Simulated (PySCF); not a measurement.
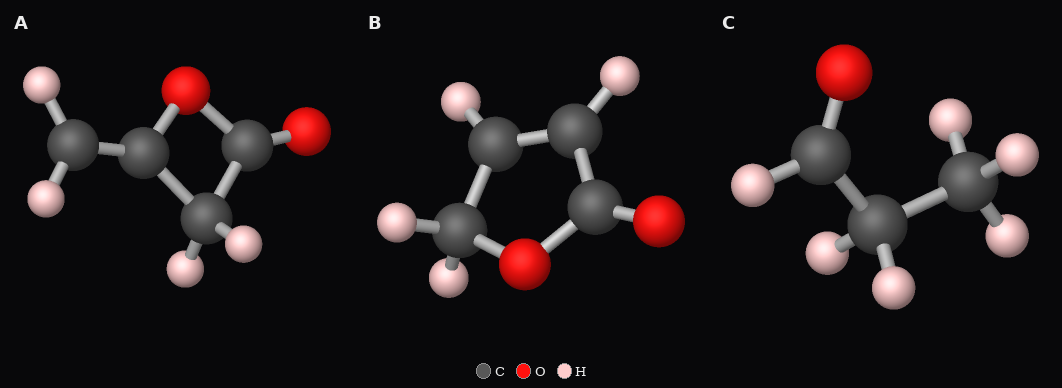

Simulated data, not a measurement (program: PySCF).

Match each picture to its SMILES.
(1) O=C1C=CCO1
(2) C=C1CC(=O)O1
(3) CCC=O

A is (2), B is (1), C is (3).

Timing: 3 timed runs behind this (inputs of 10 atoms) took 14 to 95 s of wall time each, on one thread of Arm Neoverse V1 or Arm Neoverse V2. The hosts were shared with other jobs.
